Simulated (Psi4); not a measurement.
# Excited-state calculation, with input and output: C$_{2}$H$_{6}$Si

C$_{2}$H$_{6}$Si, SMILES C=C[SiH3], computed with TDA (PBE)/def2-TZVPD, RKS (Psi4 1.11).

The geometry comes from this level: PBE0-D4/def2-TZVP.

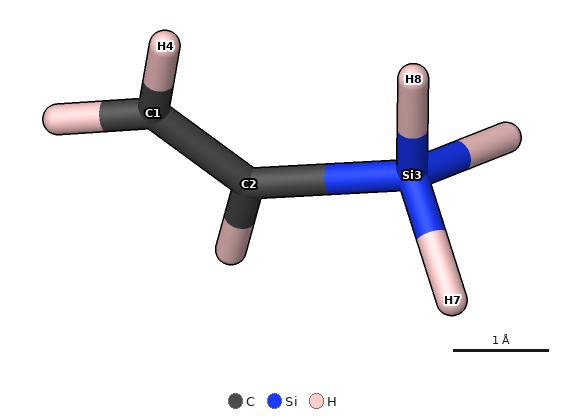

*The structure (stick view, seen at a tilt; atoms are numbered from 1 in the order of the input).*

Summary:

| quantity | value |
| --- | --- |
| outcome | converged |
| total energy | −369.047345 hartree |
| basis functions | 171 |
| HOMO | −6.91 eV |
| LUMO | −1.55 eV |
| dipole moment | 0.74 D |
| lowest excitation | 6.41 eV |
| hardware | 1 thread of Intel Xeon @ 2.50GHz (Skylake/Cascade Lake), 16 GiB of memory available, shared host |
| wall time | 2.5 min |
| peak memory | 1.1 GiB |

The input (job.dat):
```python
memory 1.6 GB

molecule system {
  C     -1.34869754     1.64443967    -1.98099990
  C     -0.13473747     1.34642986     0.19955508
  Si     1.05938047    -1.76122475     1.32299726
  H     -1.71152495     0.06236096    -3.23880160
  H     -2.03466812     3.47445045    -2.61065664
  H      0.16894152     3.00844399     1.37496473
  H      3.84710444    -1.68922618     1.68903721
  H      0.42216482    -3.72729581    -0.58071284
  H     -0.10053343    -2.44587252     3.79211341
  units bohr
  symmetry c1
}

set {
  basis                def2-TZVPD
  puream               true
  scf_type             df
  dft_radial_points    99
  dft_spherical_points 590
  save_jk              true
}

from psi4.driver.procrouting.response.scf_response import tdscf_excitations
E, wfn = energy('pbe', return_wfn=True)
states = tdscf_excitations(wfn, states=5, tda=True)
print_variables()
```

Command:
```bash
psi4 job.dat job.out -n 1
```

Log:
```
Psi4 1.11 release

   => Loading Basis Set <=

    Name: DEF2-TZVPD
    Role: ORBITAL
    Keyword: BASIS

         ---------------------------------------------------------
                                   SCF
                              RKS Reference
                        1 Threads,   1525 MiB Core
         ---------------------------------------------------------

  ==> Geometry <==

    Molecular point group: c1
    Full point group: C1

    Geometry (in Bohr), charge = 0, multiplicity = 1:

       Center              X                  Y                   Z               Mass
    ------------   -----------------  -----------------  -----------------  -----------------
         C           -1.562973159384     1.897967487810    -2.257874481847    12.000000000000
         C           -0.349013089384     1.599957677810    -0.077319501847    12.000000000000
         SI           0.845104850616    -1.507696932190     1.046122678153    27.976926534650
         H           -1.925800569384     0.315888777810    -3.515676181847     1.007825032230
         H           -2.248943739384     3.727978267810    -2.887531221847     1.007825032230
         H           -0.045334099384     3.261971807810     1.098090148153     1.007825032230
         H            3.632828820616    -1.435698362190     1.412162628153     1.007825032230
         H            0.207889200616    -3.473767992190    -0.857587421847     1.007825032230
         H           -0.314809049384    -2.192344702190     3.515238828153     1.007825032230

  Running in c1 symmetry.

  Rotational constants: A =      1.14623  B =      0.17629  C =      0.16128 [cm^-1]
  Rotational constants: A =  34363.08771  B =   5284.91895  C =   4834.96981 [MHz]
  Nuclear repulsion =   98.321908384891699

  Charge       = 0
  Multiplicity = 1
  Electrons    = 32
  Nalpha       = 16
  Nbeta        = 16

  ==> Algorithm <==

  SCF Algorithm Type is DF.
  DIIS enabled.
  MOM disabled.
  Fractional occupation disabled.
  Guess Type is SAD.
  Energy threshold   = 1.00e-06
  Density threshold  = 1.00e-06
  Integral threshold = 1.00e-12

  ==> Primary Basis <==

  Basis Set: DEF2-TZVPD
    Blend: DEF2-TZVPD
    Number of shells: 71
    Number of basis functions: 171
    Number of Cartesian functions: 189
    Spherical Harmonics?: true
    Max angular momentum: 3

  ==> DFT Potential <==

   => LibXC <=

    Version 7.1.2

   => Composite Functional: PBE <=

    PBE GGA Exchange-Correlation Functional

    Deriv               =              1
    GGA                 =           TRUE
    Meta                =          FALSE

    Exchange Hybrid     =          FALSE
    MP2 Hybrid          =          FALSE

   => Exchange Functionals <=

    1.0000     XC_GGA_X_PBE

   => Correlation Functionals <=

    1.0000     XC_GGA_C_PBE

   => LibXC Density Thresholds  <==

    XC_GGA_C_PBE:  1.00E-12
    XC_GGA_X_PBE:  1.00E-15

   => Molecular Quadrature <=

    Radial Scheme          =       TREUTLER
    Pruning Scheme         =           NONE
    Nuclear Scheme         =       TREUTLER

    Blocking Scheme        =         OCTREE
    BS radius alpha        =              1
    Pruning alpha          =              1
    Radial Points          =             99
    Spherical Points       =            590
    Total Points           =         502321
    Total Blocks           =           3563
    Max Points             =            256
    Max Functions          =            170
    Weights Tolerance      =       1.00E-15

   => Loading Basis Set <=

    Name: (DEF2-TZVPD AUX)
    Role: JKFIT
    Keyword: DF_BASIS_SCF

  ==> Integral Setup <==

  DFHelper Memory: AOs need 0.091 GiB; user supplied 0.091 GiB.
  SCF_SUBTYPE=INCORE selected. In-core MEM_DF algorithm will be used.
  Using in-core AOs.

  ==> MemDFJK: Density-Fitted J/K Matrices <==

    J tasked:                   Yes
    K tasked:                    No
    wK tasked:                   No
    Memory [MiB]:                92
    Algorithm:                 Core
    Schwarz Cutoff:           1E-12
    Mask sparsity (%):       0.6840
    Fitting Condition:        1E-10

   => Auxiliary Basis Set <=

  Basis Set: (DEF2-TZVPD AUX)
    Blend: DEF2-UNIVERSAL-JKFIT
    Number of shells: 124
    Number of basis functions: 386
    Number of Cartesian functions: 453
    Spherical Harmonics?: true
    Max angular momentum: 4

  Cached 33.3% of DFT collocation blocks in 0.716 [GiB].

  Minimum eigenvalue in the overlap matrix is 1.0069377818E-05.
  Reciprocal condition number of the overlap matrix is 9.3354841332E-07.
    Using symmetric orthogonalization.

  ==> Pre-Iterations <==

  SCF Guess: Superposition of Atomic Densities via on-the-fly atomic UHF (no occupation information).

   -------------------------
    Irrep   Nso     Nmo
   -------------------------
     A        171     171
   -------------------------
    Total     171     171
   -------------------------

  ==> Iterations <==

                           Total Energy        Delta E     RMS |[F,P]|

   @DF-RKS iter SAD:  -368.46318628514729   -3.68463e+02   0.00000e+00
   @DF-RKS iter   1:  -368.61187558410631   -1.48689e-01   5.35131e-03 ADIIS/DIIS
   @DF-RKS iter   2:  -367.69755317476836    9.14322e-01   8.44772e-03 ADIIS/DIIS
   @DF-RKS iter   3:  -369.03085972092890   -1.33331e+00   9.57745e-04 ADIIS/DIIS
   @DF-RKS iter   4:  -369.04058481700594   -9.72510e-03   6.66930e-04 ADIIS/DIIS
   @DF-RKS iter   5:  -369.04405284389145   -3.46803e-03   4.44702e-04 ADIIS/DIIS
   @DF-RKS iter   6:  -369.04730444707559   -3.25160e-03   4.59858e-05 DIIS
   @DF-RKS iter   7:  -369.04734315849396   -3.87114e-05   9.59072e-06 DIIS
   @DF-RKS iter   8:  -369.04734478494902   -1.62646e-06   1.92173e-06 DIIS
   @DF-RKS iter   9:  -369.04734485785110   -7.29021e-08   3.70437e-07 DIIS
  Energy and wave function converged.

  ==> Post-Iterations <==

   Electrons on quadrature grid:
      Ntotal   =   32.0000000968 ; deviation = 9.678e-08

    Orbital Energies [Eh]
    ---------------------

    Doubly Occupied:

       1A    -65.391194     2A     -9.894354     3A     -9.886209
       4A     -5.040786     5A     -3.450670     6A     -3.450432
       7A     -3.450101     8A     -0.699640     9A     -0.533947
      10A     -0.472276    11A     -0.412778    12A     -0.364077
      13A     -0.313615    14A     -0.303235    15A     -0.282458
      16A     -0.254036

    Virtual:

      17A     -0.056827    18A     -0.010183    19A      0.005978
      20A      0.009958    21A      0.021597    22A      0.024717
      23A      0.026293    24A      0.068017    25A      0.077441
      26A      0.082304    27A      0.085535    28A      0.090538
      29A      0.108652    30A      0.126556    31A      0.140910
      32A      0.143733    33A      0.155711    34A      0.156227
      35A      0.169413    36A      0.180350    37A      0.185881
      38A      0.201986    39A      0.208296    40A      0.208676
      41A      0.221277    42A      0.233567    43A      0.242689
      44A      0.258589    45A      0.271900    46A      0.276886
      47A      0.288313    48A      0.290296    49A      0.299946
      50A      0.317058    51A      0.321501    52A      0.328506
      53A      0.348307    54A      0.354837    55A      0.361844
      56A      0.364917    57A      0.373105    58A      0.394171
      59A      0.397637    60A      0.398756    61A      0.413236
      62A      0.414422    63A      0.430285    64A      0.441746
      65A      0.455818    66A      0.472175    67A      0.476912
      68A      0.499195    69A      0.522392    70A      0.546279
      71A      0.555725    72A      0.564080    73A      0.571353
      74A      0.584187    75A      0.621166    76A      0.632971
      77A      0.665050    78A      0.671248    79A      0.686233
      80A      0.690154    81A      0.705657    82A      0.727776
      83A      0.743731    84A      0.750555    85A      0.830378
      86A      0.835800    87A      0.904038    88A      0.908206
      89A      0.952447    90A      0.988048    91A      0.995457
      92A      1.051723    93A      1.061085    94A      1.116466
      95A      1.117461    96A      1.130294    97A      1.132705
      98A      1.169030    99A      1.198713   100A      1.222929
     101A      1.321789   102A      1.350350   103A      1.372259
     104A      1.393308   105A      1.422746   106A      1.481897
     107A      1.483976   108A      1.544929   109A      1.556028
     110A      1.658210   111A      1.708737   112A      1.716849
     113A      1.785120   114A      1.788539   115A      1.796826
     116A      1.838180   117A      1.849078   118A      1.857166
     119A      1.877576   120A      1.929152   121A      1.954796
     122A      1.955773   123A      1.991726   124A      1.998982
     125A      2.058349   126A      2.142386   127A      2.194043
     128A      2.297603   129A      2.341747   130A      2.387227
     131A      2.432135   132A      2.436939   133A      2.460828
     134A      2.581837   135A      2.584158   136A      2.623465
     137A      2.704514   138A      2.724836   139A      2.810236
     140A      2.842088   141A      2.855639   142A      2.879592
     143A      2.902142   144A      2.915645   145A      2.974718
     146A      3.055863   147A      3.074942   148A      3.152360
     149A      3.162048   150A      3.182601   151A      3.276489
     152A      3.298578   153A      3.370565   154A      3.410585
     155A      3.434779   156A      3.604292   157A      3.626337
     158A      3.707043   159A      4.074421   160A      4.225023
     161A      4.299390   162A      4.307688   163A      4.539326
     164A      4.603368   165A      4.793285   166A      6.168542
     167A      6.215514   168A      6.493719   169A     11.170291
     170A     21.994899   171A     22.485079

    Final Occupation by Irrep:
              A
    DOCC [    16 ]
    NA   [    16 ]
    NB   [    16 ]

  @DF-RKS Final Energy:  -369.04734485785110

   => Energetics <=

    Nuclear Repulsion Energy =             98.3219083848916995
    One-Electron Energy =                -702.3727549128154806
    Two-Electron Energy =                 268.6984205294220942
    DFT Exchange-Correlation Energy =     -33.6949188593493929
    Empirical Dispersion Energy =           0.0000000000000000
    VV10 Nonlocal Energy =                  0.0000000000000000
    Total Energy =                       -369.0473448578511011

Computation Completed

Properties will be evaluated at   0.000000,   0.000000,   0.000000 [a0]

Properties computed using the SCF density matrix

 Multipole Moments:

 ------------------------------------------------------------------------------------
     Multipole            Electronic (a.u.)      Nuclear  (a.u.)        Total (a.u.)
 ------------------------------------------------------------------------------------

 L = 1.  Multiply by 2.5417464519 to convert [e a0] to [Debye]
 Dipole X            :          0.2244905           -0.3346190           -0.1101286
 Dipole Y            :          0.1569613            0.0838217            0.2407830
 Dipole Z            :          0.4804250           -0.6007496           -0.1203246
 Magnitude           :                                                    0.2908312

 ------------------------------------------------------------------------------------

	total time  =         41 seconds =       0.68 minutes

******************************************************************************************
**********                               WARNING                                **********
**********       The names of excited state variables changed between 1.5       **********
**********     and 1.6. For a quick solution, remove the symmetry specifier     **********
**********   from the variable name. For full details, see 'Notes on Psivars'   **********
**********                        in the documentation.                         **********
******************************************************************************************

         ---------------------------------------------------------
                         TDSCF excitation energies
         ---------------------------------------------------------

  ==> Options <==

     Residual threshold  : 1.0000e-04
     Initial guess       : denominators
     Reference           : RHF
     Solver type         : TDA (Davidson)

  ==> Requested Excitations <==

      5 singlet states with A symmetry

  ==> Seeking the lowest 5 singlet states with A symmetry

                         Generalized Davidson Solver

  ==> Options <==

    Max number of iterations        = 60
    Eigenvector tolerance           = 1.0000e-04
    Max number of expansion vectors = 1000

  => Iterations <=
                           Max[D[value]]     Max[|R|]   # vectors
  DavidsonSolver iter   1:   2.63060e-01  6.05794e-02     20
  DavidsonSolver iter   2:   7.10421e-03  2.20985e-02     25
  DavidsonSolver iter   3:   1.00994e-03  7.26513e-03     30
  DavidsonSolver iter   4:   8.92456e-05  9.69750e-04     35
  DavidsonSolver iter   5:   7.94551e-07  1.52416e-04     36
  DavidsonSolver iter   6:   1.76691e-08  3.92665e-05     37      Converged

******************************************************************************************
**********                               WARNING                                **********
**********  Length-gauge rotatory strengths are **NOT** gauge-origin invariant  **********
******************************************************************************************

                                    Excitation Energy         Total Energy        Oscillator Strength             Rotatory Strength
     #   Sym: GS->ES (Trans)        au              eV              au          au (length)    au (velocity)    au (length)    au (velocity)
    ---- -------------------- --------------- --------------- --------------- --------------- --------------- --------------- ---------------
     1        A->A (1 A)       0.23549         6.40814        -368.81185       0.0023          0.0017         -0.0002         -0.0001
     2        A->A (1 A)       0.24475         6.66004        -368.80259       0.0084          0.0121         -0.0001         -0.0000
     3        A->A (1 A)       0.24866         6.76647        -368.79868       0.0008          0.0012         -0.0002          0.0000
     4        A->A (1 A)       0.25032         6.81163        -368.79702       0.2122          0.0424         -0.0002         -0.0004
     5        A->A (1 A)       0.26209         7.13195        -368.78525       0.0033          0.0064          0.0001          0.0000

Contributing excitations
Only contributions with abs(coeff) > 1.00e-01 will be printed:

Excited State    1 (1 A):   0.23549 au   193.48 nm f = 0.0023
  Sums of squares: Xssq =  1.000000e+00
     14a  ->  17a    -0.118865 ( 1.413%)
     15a  ->  17a     0.974576 (94.980%)
     16a  ->  18a    -0.128071 ( 1.640%)

Excited State    2 (1 A):   0.24475 au   186.16 nm f = 0.0084
  Sums of squares: Xssq =  1.000000e+00
     14a  ->  17a    -0.188320 ( 3.546%)
     15a  ->  17a     0.100153 ( 1.003%)
     16a  ->  18a     0.975859 (95.230%)

Excited State    3 (1 A):   0.24866 au   183.23 nm f = 0.0008
  Sums of squares: Xssq =  1.000000e+00
     14a  ->  17a     0.968354 (93.771%)
     15a  ->  17a     0.132353 ( 1.752%)
     16a  ->  18a     0.171517 ( 2.942%)

Excited State    4 (1 A):   0.25032 au   182.02 nm f = 0.2122
  Sums of squares: Xssq =  1.000000e+00
     13a  ->  17a     0.694676 (48.257%)
     16a  ->  17a    -0.672535 (45.230%)
     16a  ->  21a     0.102683 ( 1.054%)

Excited State    5 (1 A):   0.26209 au   173.84 nm f = 0.0033
  Sums of squares: Xssq =  1.000000e+00
     16a  ->  19a    -0.967690 (93.642%)
     16a  ->  20a     0.225430 ( 5.082%)

******************************************************************************************
**********                               WARNING                                **********
**********       The names of excited state variables changed between 1.5       **********
**********     and 1.6. For a quick solution, remove the symmetry specifier     **********
**********   from the variable name. For full details, see 'Notes on Psivars'   **********
**********                        in the documentation.                         **********
******************************************************************************************

  Variable Map:
  ----------------------------------------------------------------------------
  "CURRENT ENERGY"              =>    -369.047344857851
  "CURRENT REFERENCE ENERGY"    =>    -369.047344857851
  "DD SOLVATION ENERGY"         =>       0.000000000000
  "DFT FUNCTIONAL TOTAL ENERGY" =>    -369.047344857851
  "DFT TOTAL ENERGY"            =>    -369.047344857851
  "DFT VV10 ENERGY"             =>       0.000000000000
  "DFT XC ENERGY"               =>     -33.694918859349
  "GRID ELECTRONS ALPHA"        =>      16.000000048389
  "GRID ELECTRONS BETA"         =>      16.000000048389
  "GRID ELECTRONS TOTAL"        =>      32.000000096777
  "NUCLEAR REPULSION ENERGY"    =>      98.321908384892
  "ONE-ELECTRON ENERGY"         =>    -702.372754912815
  "PCM POLARIZATION ENERGY"     =>       0.000000000000
  "PE ENERGY"                   =>       0.000000000000
  "SCF ITERATION ENERGY"        =>    -369.047344857851
  "SCF ITERATIONS"              =>       9.000000000000
  "SCF TOTAL ENERGY"            =>    -369.047344857851
  "TWO-ELECTRON ENERGY"         =>     268.698420529422
  "XC GRID RADIAL POINTS"       =>      99.000000000000
  "XC GRID SPHERICAL POINTS"    =>     590.000000000000
  "XC GRID TOTAL POINTS"        =>  502321.000000000000

  Array Variable Map:
  ----------------------------------------------------------------------------
  "CURRENT DIPOLE"              =>      -0.110128558597 ... -0.120324617674 1 by 3
  "SCF DIPOLE"                  =>      -0.110128558597 ... -0.120324617674 1 by 3
  "SCF TOTAL ENERGIES"          =>    -368.463186285147 ... -369.047344857851 1 by 10

    Psi4 run time: 0:02:29.35
```

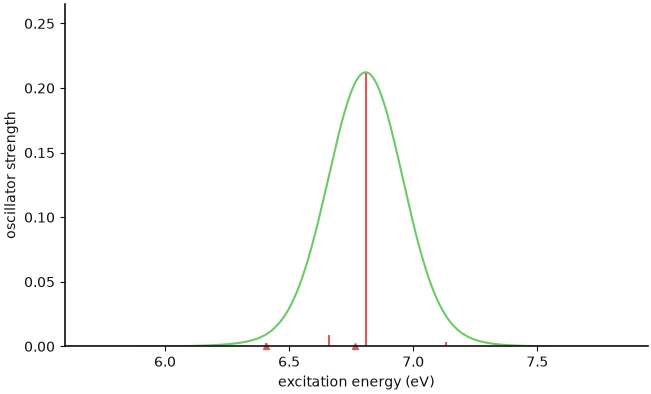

*Computed excitations as sticks (degenerate states added up, dark ones marked on the axis), with a Gaussian envelope of 0.35 eV full width at half maximum, scaled to the tallest.*

Of the 5 states the lowest lies at 6.41 eV (f = 0.002); the strongest line is at 6.81 eV, or 182 nm (f = 0.212).

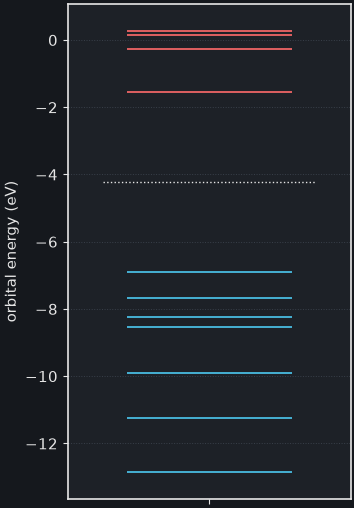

*Orbital energies near the frontier; the dotted line parts filled from empty levels, and levels within 0.02 eV of each other stand side by side.*

Highest filled −6.91 eV, lowest empty −1.55 eV, 5.36 eV apart.
